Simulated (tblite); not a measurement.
# Run report: C₆H₉NOSi, geometry relaxation (part 1 of 2)

- system: C₆H₉NOSi
- method: GFN2-xTB geometry optimisation, gas phase (tblite 0.8.0)

It belongs to a series of runs on one base structure; here: C-C bond made double.

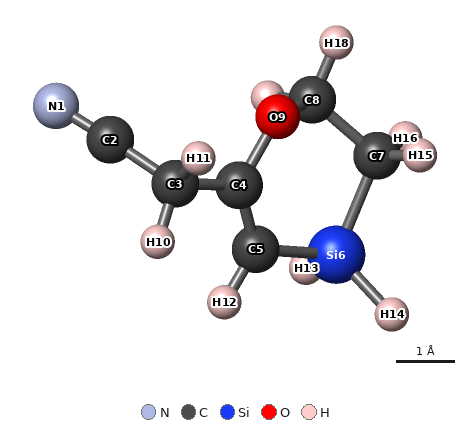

Fig. 1: The structure as given in the input (ball-and-stick view, seen at a tilt; atoms are numbered from 1 in the order of the input). Bond lengths as drawn: C–C 1.35 to 1.54 Å, C–H 1.09 to 1.11 Å, C–N 1.18 Å, C–O 1.38 to 1.44 Å, C–Si 1.84 to 1.88 Å and H–Si 1.48 to 1.49 Å.

### Summary

```tsv
quantity	value
outcome	converged
total energy	−710.0225 eV
hardware	1 CPU thread, shared host
wall time	0.66 s
peak memory	0.18 GiB
```

### The input
```
{"job": {"kind": "relax", "xc": "GFN2-xTB", "basis": "xTB"}, "charge": 0, "multiplicity": 1}
N      3.630500     0.112300     1.783100
C      3.043900     0.052300     0.765900
C      2.359200    -0.059700    -0.510700
C      0.851100    -0.042000    -0.323400
C      0.098900    -1.155400    -0.487500
Si    -1.741500    -1.146600    -0.366600
C     -2.062600     0.669200    -0.009500
C     -0.868100     1.243800     0.768500
O      0.347100     1.198800     0.000300
H      2.664600    -0.971800    -1.023900
H      2.629400     0.778300    -1.166100
H      0.532500    -2.113300    -0.755900
H     -2.166700    -1.995500     0.784000
H     -2.373300    -1.588000    -1.629500
H     -2.177500     1.205300    -0.955900
H     -2.991100     0.787100     0.578300
H     -0.712800     0.742700     1.732400
H     -1.072300     2.288800     0.985000
```

The first line tells a small driver script what to run in tblite; the rest is the geometry in Å.

Run as:
```bash
OMP_NUM_THREADS=1 python <driver script> task.json out
```

### Output
```
step      E/eV     max force
  0    -709.77120    3.905
  1    -709.47747   12.868
  2    -709.88935    1.116
  3    -709.91256    0.523
  4    -709.94789    0.769
  5    -709.96755    0.598
  6    -709.97923    0.225
  7    -709.98711    0.285
  8    -709.99293    0.318
  9    -709.99612    0.169
 10    -709.99805    0.110
 11    -709.99964    0.139
 12    -710.00118    0.169
 13    -710.00253    0.116
 14    -710.00361    0.075
 15    -710.00457    0.133
 16    -710.00556    0.154
 17    -710.00655    0.106
 18    -710.00744    0.091
 19    -710.00818    0.076
 20    -710.00881    0.094
 21    -710.00938    0.067
 22    -710.00987    0.059
 23    -710.01029    0.052
 24    -710.01062    0.065
 25    -710.01086    0.047
 26    -710.01106    0.045
 27    -710.01123    0.042
 28    -710.01140    0.048
 29    -710.01157    0.043
 30    -710.01172    0.027
 31    -710.01185    0.031
 32    -710.01196    0.033
 33    -710.01208    0.035
 34    -710.01221    0.033
 35    -710.01238    0.036
 36    -710.01255    0.036
 37    -710.01271    0.036
 38    -710.01288    0.040
 39    -710.01306    0.035
 40    -710.01327    0.036
 41    -710.01346    0.038
 42    -710.01362    0.037
 43    -710.01375    0.033
 44    -710.01388    0.032
 45    -710.01400    0.035
 46    -710.01412    0.024
 47    -710.01423    0.025
 48    -710.01435    0.025
 49    -710.01450    0.033
 50    -710.01464    0.031
 51    -710.01478    0.033
 52    -710.01496    0.037
 53    -710.01520    0.046
 54    -710.01551    0.057
 55    -710.01582    0.050
 56    -710.01606    0.036
 57    -710.01628    0.035
 58    -710.01654    0.047
 59    -710.01683    0.049
 60    -710.01709    0.037
 61    -710.01730    0.035
 62    -710.01752    0.033
 63    -710.01779    0.040
 64    -710.01802    0.046
 65    -710.01816    0.077
 66    -710.01831    0.028
 67    -710.01846    0.028
 68    -710.01864    0.034
 69    -710.01880    0.027
 70    -710.01890    0.032
 71    -710.01900    0.032
 72    -710.01912    0.030
 73    -710.01925    0.031
 74    -710.01934    0.024
 75    -710.01940    0.024
 76    -710.01947    0.024
 77    -710.01957    0.029
 78    -710.01970    0.033
 79    -710.01983    0.026
 80    -710.01995    0.030
 81    -710.02005    0.033
 82    -710.02014    0.049
 83    -710.02021    0.024
 84    -710.02028    0.025
 85    -710.02035    0.030
 86    -710.02045    0.033
 87    -710.02060    0.036
 88    -710.02079    0.038
 89    -710.02098    0.027
 90    -710.02114    0.030
 91    -710.02126    0.101
 92    -710.02132    0.116
 93    -710.02156    0.027
 94    -710.02168    0.031
 95    -710.02185    0.045
 96    -710.02196    0.025
 97    -710.02209    0.023
 98    -710.02218    0.020
 99    -710.02224    0.028
100    -710.02228    0.019
101    -710.02235    0.016
102    -710.02241    0.018
103    -710.02245    0.019
104    -710.02248    0.016
105    -710.02249    0.007
```

### Trajectory as extended XYZ (Å, eV, eV/Å), 27 of the 106 frames kept, from step=0 to step=105
```
18
Properties=species:S:1:pos:R:3:forces:R:3 step=0 energy=-709.77120
N     3.6305    0.1123    1.7831   -2.0390  -0.1730  -3.3260
C     3.0439    0.0523    0.7659    1.8030   0.1280   2.7120
C     2.3592   -0.0597   -0.5107   -0.1170   0.4300   0.1080
C     0.8511   -0.0420   -0.3234   -0.8530  -0.6370   0.0110
C     0.0989   -1.1554   -0.4875    0.8120   0.4920   0.0000
Si   -1.7415   -1.1466   -0.3666   -0.5840  -0.7020   0.1880
C    -2.0626    0.6692   -0.0095   -0.3450   0.1570   0.3900
C    -0.8681    1.2438    0.7685   -0.1030  -0.1930  -0.7010
O     0.3471    1.1988    0.0003    0.0650  -0.5580   0.4440
H     2.6646   -0.9718   -1.0239   -0.0050  -0.1470   0.1690
H     2.6294    0.7783   -1.1661    0.0980   0.1020   0.2670
H     0.5325   -2.1133   -0.7559    0.3820   0.3920   0.1120
H    -2.1667   -1.9955    0.7840    0.0310   0.1900  -0.3100
H    -2.3733   -1.5880   -1.6295    0.0780   0.0870   0.2200
H    -2.1775    1.2053   -0.9559   -0.0130   0.1430   0.2780
H    -2.9911    0.7871    0.5783    0.4890   0.1980  -0.2730
H    -0.7128    0.7427    1.7324   -0.0250  -0.2230  -0.1810
H    -1.0723    2.2888    0.9850    0.3250   0.3130  -0.1060
18
Properties=species:S:1:pos:R:3:forces:R:3 step=4 energy=-709.94789
N     3.6019    0.1114    1.7471    0.2510   0.0400   0.5250
C     3.0491    0.0515    0.7539   -0.4130  -0.0110  -0.6490
C     2.3495   -0.0487   -0.5060   -0.1090   0.0310  -0.1580
C     0.8383   -0.0519   -0.3174   -0.2620  -0.3570   0.0290
C     0.0992   -1.1578   -0.4892    0.2040   0.1430   0.0510
Si   -1.7551   -1.1706   -0.3575    0.0130   0.0440  -0.0390
C    -2.0678    0.6640   -0.0066   -0.0150  -0.0110   0.0330
C    -0.8742    1.2384    0.7488    0.0000  -0.0630   0.0040
O     0.3502    1.1704    0.0260    0.1320   0.0680   0.1150
H     2.6609   -0.9705   -1.0057   -0.0410  -0.0200   0.0750
H     2.6354    0.7897   -1.1476   -0.0020   0.1260   0.1220
H     0.5663   -2.0919   -0.7508    0.3260   0.0670  -0.0050
H    -2.1696   -1.9915    0.7732   -0.1320  -0.1280   0.1130
H    -2.3714   -1.5848   -1.6196   -0.0450  -0.0130   0.0090
H    -2.1805    1.2143   -0.9381   -0.0540   0.0910  -0.0240
H    -2.9762    0.8056    0.5741    0.0450   0.1480   0.0490
H    -0.7191    0.7303    1.7119   -0.1410  -0.1380  -0.0730
H    -1.0454    2.2986    0.9719    0.2420  -0.0190  -0.1790
18
Properties=species:S:1:pos:R:3:forces:R:3 step=8 energy=-709.99293
N     3.5845    0.1128    1.7351   -0.1400   0.0030  -0.1940
C     3.0294    0.0552    0.7358    0.0680   0.0150   0.3100
C     2.3310   -0.0441   -0.5213    0.1000  -0.0120   0.0590
C     0.8271   -0.0646   -0.3098    0.1240   0.0740  -0.0640
C     0.1038   -1.1720   -0.4843    0.0080  -0.0670   0.0500
Si   -1.7566   -1.1780   -0.3519   -0.0040  -0.0300   0.0670
C    -2.0689    0.6669   -0.0101    0.0290   0.0460  -0.0390
C    -0.8699    1.2304    0.7425    0.0280  -0.0070   0.0120
O     0.3666    1.1572    0.0520   -0.0170  -0.0590  -0.0260
H     2.6527   -0.9735   -0.9951   -0.0120   0.0400  -0.1360
H     2.6311    0.8159   -1.1270   -0.1170  -0.0130  -0.0520
H     0.6315   -2.0737   -0.7506    0.0230  -0.0240  -0.0230
H    -2.1915   -2.0069    0.7815   -0.0460   0.0270  -0.0500
H    -2.3787   -1.5863   -1.6153   -0.0140  -0.0030   0.0320
H    -2.1910    1.2294   -0.9345   -0.0200  -0.0060  -0.0640
H    -2.9651    0.8363    0.5841    0.0480   0.0150   0.0290
H    -0.7470    0.7029    1.6974   -0.0800  -0.0060   0.0570
H    -0.9976    2.2984    0.9399    0.0210   0.0080   0.0310
18
Properties=species:S:1:pos:R:3:forces:R:3 step=12 energy=-710.00118
N     3.5769    0.1163    1.7406    0.0070   0.0180   0.1530
C     3.0206    0.0554    0.7455   -0.0180  -0.0200  -0.1670
C     2.3379   -0.0445   -0.5205   -0.0580   0.0080  -0.0420
C     0.8347   -0.0678   -0.3153   -0.0660  -0.0650   0.0700
C     0.1114   -1.1795   -0.4752    0.0070  -0.0090  -0.0070
Si   -1.7530   -1.1790   -0.3450    0.0390   0.0290  -0.0260
C    -2.0650    0.6721   -0.0159    0.0120  -0.0180   0.0030
C    -0.8661    1.2280    0.7427    0.0000   0.0080  -0.0210
O     0.3701    1.1495    0.0532    0.0260   0.0090   0.0320
H     2.6523   -0.9656   -1.0157    0.0550   0.0390  -0.0300
H     2.6129    0.8193   -1.1311    0.0040   0.0300   0.0060
H     0.6447   -2.0752   -0.7537   -0.0300  -0.0300   0.0080
H    -2.2053   -2.0069    0.7779   -0.0370   0.0090   0.0080
H    -2.3817   -1.5866   -1.6070    0.0110   0.0050   0.0370
H    -2.1951    1.2301   -0.9437    0.0190  -0.0200   0.0100
H    -2.9540    0.8442    0.5891    0.0170  -0.0010  -0.0210
H    -0.7647    0.6987    1.7021    0.0010   0.0230  -0.0370
H    -0.9850    2.2980    0.9406    0.0120  -0.0160   0.0240
18
Properties=species:S:1:pos:R:3:forces:R:3 step=16 energy=-710.00556
N     3.5558    0.1208    1.7490   -0.0870  -0.0160  -0.1260
C     3.0229    0.0531    0.7391    0.0220   0.0210   0.0790
C     2.3354   -0.0428   -0.5263    0.0580   0.0050  -0.0080
C     0.8342   -0.0782   -0.3054    0.0690   0.0180  -0.0200
C     0.1145   -1.1902   -0.4700   -0.0060  -0.0060   0.0140
Si   -1.7467   -1.1779   -0.3411   -0.0500  -0.0230   0.0290
C    -2.0587    0.6727   -0.0201    0.0030   0.0200   0.0020
C    -0.8632    1.2285    0.7395    0.0150   0.0000   0.0350
O     0.3772    1.1415    0.0625    0.0140  -0.0200   0.0120
H     2.6636   -0.9503   -1.0368    0.0110   0.0020  -0.0130
H     2.5994    0.8292   -1.1309   -0.0170   0.0400   0.0280
H     0.6475   -2.0839   -0.7538   -0.0260  -0.0340   0.0110
H    -2.2227   -2.0022    0.7749   -0.0110   0.0160   0.0250
H    -2.3818   -1.5862   -1.5949   -0.0070  -0.0110  -0.0460
H    -2.1930    1.2266   -0.9485    0.0280   0.0030  -0.0230
H    -2.9435    0.8492    0.5876   -0.0350  -0.0170  -0.0140
H    -0.7755    0.6995    1.6978    0.0340  -0.0250   0.0390
H    -0.9740    2.2967    0.9456   -0.0160   0.0270  -0.0240
18
Properties=species:S:1:pos:R:3:forces:R:3 step=20 energy=-710.00881
N     3.5314    0.1220    1.7510    0.0490  -0.0030   0.0800
C     3.0208    0.0542    0.7317   -0.0520  -0.0070  -0.0400
C     2.3416   -0.0398   -0.5356   -0.0350   0.0110  -0.0160
C     0.8418   -0.0871   -0.3012   -0.0500  -0.0120  -0.0420
C     0.1164   -1.1977   -0.4627   -0.0160   0.0050   0.0160
Si   -1.7492   -1.1792   -0.3359    0.0200  -0.0030  -0.0180
C    -2.0531    0.6754   -0.0220    0.0060  -0.0340   0.0040
C    -0.8579    1.2282    0.7442   -0.0060  -0.0300  -0.0040
O     0.3863    1.1330    0.0725   -0.0100  -0.0130  -0.0010
H     2.6777   -0.9375   -1.0574    0.0030   0.0120  -0.0160
H     2.5870    0.8473   -1.1254    0.0050   0.0190  -0.0050
H     0.6390   -2.0982   -0.7500   -0.0140   0.0300   0.0200
H    -2.2390   -1.9950    0.7807    0.0020   0.0140   0.0170
H    -2.3819   -1.5880   -1.5949    0.0220   0.0030   0.0090
H    -2.1823    1.2237   -0.9557    0.0380   0.0070   0.0320
H    -2.9433    0.8486    0.5806    0.0070   0.0190  -0.0330
H    -0.7744    0.6973    1.7032    0.0090   0.0160   0.0120
H    -0.9698    2.2990    0.9451    0.0230  -0.0360  -0.0170
18
Properties=species:S:1:pos:R:3:forces:R:3 step=24 energy=-710.01062
N     3.5207    0.1204    1.7530   -0.0250  -0.0140  -0.0580
C     3.0132    0.0542    0.7308    0.0010  -0.0080   0.0280
C     2.3396   -0.0356   -0.5422   -0.0070   0.0050   0.0200
C     0.8397   -0.0913   -0.3071    0.0090   0.0130   0.0240
C     0.1135   -1.2020   -0.4560    0.0080  -0.0100  -0.0160
Si   -1.7500   -1.1823   -0.3340   -0.0150  -0.0020   0.0190
C    -2.0487    0.6715   -0.0223    0.0020   0.0140   0.0010
C    -0.8554    1.2217    0.7470    0.0070   0.0020   0.0050
O     0.3885    1.1259    0.0768   -0.0170   0.0220  -0.0320
H     2.6848   -0.9267   -1.0708   -0.0130   0.0320   0.0000
H     2.5809    0.8605   -1.1218   -0.0050  -0.0190   0.0080
H     0.6335   -2.1014   -0.7441    0.0220  -0.0260  -0.0050
H    -2.2469   -1.9876    0.7874    0.0040   0.0030   0.0050
H    -2.3775   -1.5891   -1.5948    0.0080  -0.0100  -0.0040
H    -2.1673    1.2241   -0.9539    0.0310  -0.0020  -0.0140
H    -2.9430    0.8525    0.5705   -0.0040   0.0080   0.0040
H    -0.7715    0.6980    1.7096   -0.0030  -0.0070   0.0050
H    -0.9629    2.2934    0.9402   -0.0060  -0.0030   0.0110
18
Properties=species:S:1:pos:R:3:forces:R:3 step=28 energy=-710.01140
N     3.5144    0.1171    1.7516    0.0190  -0.0120   0.0420
C     3.0075    0.0522    0.7299    0.0000  -0.0020  -0.0220
C     2.3365   -0.0327   -0.5429   -0.0030   0.0000  -0.0140
C     0.8383   -0.0931   -0.3064   -0.0170  -0.0090  -0.0160
C     0.1140   -1.2056   -0.4555   -0.0020  -0.0010   0.0020
Si   -1.7508   -1.1834   -0.3307    0.0170   0.0010  -0.0060
C    -2.0462    0.6718   -0.0223   -0.0020   0.0000  -0.0020
C    -0.8538    1.2198    0.7493   -0.0120   0.0130   0.0010
O     0.3861    1.1255    0.0729   -0.0080  -0.0110   0.0040
H     2.6860   -0.9161   -1.0788   -0.0090  -0.0250  -0.0060
H     2.5763    0.8649   -1.1191   -0.0080   0.0260   0.0040
H     0.6344   -2.1069   -0.7416    0.0080   0.0170   0.0070
H    -2.2504   -1.9836    0.7923    0.0030  -0.0040   0.0090
H    -2.3733   -1.5916   -1.5943    0.0060  -0.0070   0.0110
H    -2.1534    1.2233   -0.9562    0.0070  -0.0070  -0.0060
H    -2.9430    0.8566    0.5656   -0.0010   0.0130  -0.0100
H    -0.7702    0.6971    1.7129    0.0130  -0.0090  -0.0170
H    -0.9613    2.2911    0.9417   -0.0100   0.0170   0.0210
18
Properties=species:S:1:pos:R:3:forces:R:3 step=32 energy=-710.01196
N     3.5120    0.1102    1.7519   -0.0130  -0.0150  -0.0260
C     3.0052    0.0498    0.7292    0.0100  -0.0080   0.0110
C     2.3338   -0.0306   -0.5449    0.0060   0.0010   0.0050
C     0.8352   -0.0936   -0.3090    0.0130   0.0200   0.0050
C     0.1140   -1.2081   -0.4554    0.0040   0.0120   0.0120
Si   -1.7498   -1.1844   -0.3280   -0.0090   0.0020   0.0110
C    -2.0451    0.6723   -0.0227    0.0010   0.0000  -0.0060
C    -0.8550    1.2208    0.7509    0.0100  -0.0100  -0.0070
O     0.3820    1.1251    0.0693    0.0150   0.0210   0.0040
H     2.6828   -0.9131   -1.0838   -0.0050   0.0080   0.0000
H     2.5717    0.8719   -1.1153   -0.0050  -0.0040   0.0050
H     0.6385   -2.1075   -0.7387   -0.0020   0.0010   0.0010
H    -2.2504   -1.9816    0.7976    0.0070   0.0030  -0.0020
H    -2.3688   -1.5955   -1.5921   -0.0040  -0.0060   0.0090
H    -2.1417    1.2213   -0.9593   -0.0160  -0.0060  -0.0060
H    -2.9442    0.8630    0.5596   -0.0080   0.0040  -0.0180
H    -0.7662    0.6939    1.7115   -0.0030  -0.0030  -0.0010
H    -0.9627    2.2924    0.9477    0.0010  -0.0210   0.0050
18
Properties=species:S:1:pos:R:3:forces:R:3 step=36 energy=-710.01255
N     3.5078    0.0977    1.7512    0.0160  -0.0120   0.0180
C     3.0043    0.0441    0.7269   -0.0140  -0.0080  -0.0180
C     2.3324   -0.0276   -0.5470   -0.0010   0.0080  -0.0040
C     0.8348   -0.0896   -0.3097    0.0040  -0.0120   0.0170
C     0.1153   -1.2063   -0.4506   -0.0030   0.0170   0.0030
Si   -1.7493   -1.1844   -0.3227    0.0130  -0.0030  -0.0070
C    -2.0437    0.6732   -0.0259   -0.0030   0.0000  -0.0110
C    -0.8539    1.2194    0.7506   -0.0120   0.0020   0.0060
O     0.3825    1.1301    0.0676   -0.0110  -0.0180   0.0020
H     2.6785   -0.9080   -1.0912    0.0050   0.0200  -0.0090
H     2.5651    0.8800   -1.1105    0.0250  -0.0060  -0.0100
H     0.6408   -2.1061   -0.7342   -0.0150   0.0290   0.0140
H    -2.2488   -1.9789    0.8037    0.0000  -0.0050   0.0160
H    -2.3654   -1.6019   -1.5858   -0.0080  -0.0060   0.0040
H    -2.1344    1.2168   -0.9659    0.0020   0.0060  -0.0140
H    -2.9477    0.8713    0.5467    0.0100  -0.0070   0.0050
H    -0.7627    0.6887    1.7087   -0.0080  -0.0220   0.0000
H    -0.9644    2.2879    0.9567    0.0000   0.0170  -0.0090
18
Properties=species:S:1:pos:R:3:forces:R:3 step=40 energy=-710.01327
N     3.5043    0.0776    1.7499    0.0000  -0.0150  -0.0130
C     3.0023    0.0352    0.7240    0.0250   0.0050   0.0250
C     2.3309   -0.0217   -0.5502    0.0090   0.0020   0.0010
C     0.8353   -0.0849   -0.3066   -0.0130   0.0220  -0.0200
C     0.1153   -1.2008   -0.4431   -0.0050  -0.0170   0.0020
Si   -1.7479   -1.1856   -0.3165   -0.0280   0.0020   0.0090
C    -2.0426    0.6743   -0.0331    0.0000   0.0020   0.0020
C    -0.8557    1.2176    0.7512   -0.0060   0.0050  -0.0070
O     0.3806    1.1337    0.0675    0.0020   0.0230   0.0190
H     2.6749   -0.8963   -1.1036    0.0070  -0.0070  -0.0150
H     2.5646    0.8892   -1.1072    0.0190   0.0110  -0.0020
H     0.6412   -2.0986   -0.7252    0.0140  -0.0320  -0.0030
H    -2.2460   -1.9759    0.8151    0.0070   0.0110  -0.0010
H    -2.3637   -1.6119   -1.5767   -0.0060  -0.0070   0.0020
H    -2.1246    1.2131   -0.9774    0.0130   0.0030   0.0090
H    -2.9495    0.8794    0.5316   -0.0010  -0.0120   0.0090
H    -0.7621    0.6766    1.7043   -0.0300   0.0090  -0.0140
H    -0.9659    2.2853    0.9645   -0.0090  -0.0060  -0.0030
18
Properties=species:S:1:pos:R:3:forces:R:3 step=44 energy=-710.01388
N     3.5055    0.0577    1.7490    0.0110  -0.0090   0.0000
C     3.0043    0.0283    0.7225   -0.0090  -0.0090  -0.0230
C     2.3313   -0.0165   -0.5525   -0.0020   0.0010  -0.0030
C     0.8339   -0.0783   -0.3078    0.0130  -0.0170  -0.0030
C     0.1153   -1.1971   -0.4377    0.0140   0.0060  -0.0110
Si   -1.7498   -1.1858   -0.3114    0.0300  -0.0020  -0.0110
C    -2.0426    0.6755   -0.0386   -0.0020  -0.0030   0.0000
C    -0.8589    1.2177    0.7503    0.0020  -0.0010   0.0000
O     0.3793    1.1399    0.0699    0.0030  -0.0210  -0.0100
H     2.6724   -0.8882   -1.1142   -0.0040   0.0090   0.0110
H     2.5700    0.8967   -1.1048   -0.0010   0.0020   0.0180
H     0.6427   -2.0963   -0.7180   -0.0040   0.0100   0.0040
H    -2.2414   -1.9719    0.8250   -0.0040   0.0090   0.0080
H    -2.3645   -1.6215   -1.5691   -0.0060  -0.0040   0.0060
H    -2.1156    1.2114   -0.9849   -0.0090   0.0070   0.0030
H    -2.9516    0.8827    0.5219   -0.0040   0.0020  -0.0030
H    -0.7683    0.6687    1.6983   -0.0160   0.0150   0.0150
H    -0.9711    2.2833    0.9704   -0.0140   0.0040  -0.0010
18
Properties=species:S:1:pos:R:3:forces:R:3 step=48 energy=-710.01435
N     3.5058    0.0378    1.7457    0.0090  -0.0070  -0.0060
C     3.0048    0.0199    0.7187    0.0080  -0.0100   0.0200
C     2.3315   -0.0113   -0.5556    0.0040  -0.0020   0.0050
C     0.8355   -0.0759   -0.3090   -0.0090   0.0100   0.0190
C     0.1183   -1.1954   -0.4355   -0.0050  -0.0110  -0.0060
Si   -1.7459   -1.1868   -0.3079   -0.0170   0.0030   0.0050
C    -2.0421    0.6759   -0.0438    0.0000  -0.0010  -0.0050
C    -0.8612    1.2171    0.7497   -0.0130  -0.0010   0.0060
O     0.3788    1.1404    0.0714   -0.0150   0.0130   0.0140
H     2.6710   -0.8780   -1.1240    0.0070  -0.0090  -0.0130
H     2.5726    0.9070   -1.0974   -0.0090   0.0130   0.0000
H     0.6454   -2.0950   -0.7114    0.0150  -0.0130  -0.0160
H    -2.2397   -1.9641    0.8351    0.0090   0.0160  -0.0060
H    -2.3662   -1.6311   -1.5599    0.0030  -0.0020   0.0050
H    -2.1085    1.2114   -0.9907   -0.0130  -0.0030  -0.0050
H    -2.9536    0.8865    0.5116    0.0010  -0.0080  -0.0070
H    -0.7782    0.6663    1.6974    0.0180   0.0100   0.0100
H    -0.9771    2.2817    0.9741    0.0080   0.0010  -0.0190
```

Hardware used: one thread of Intel Xeon 6975P-C. The machine was shared with other jobs.
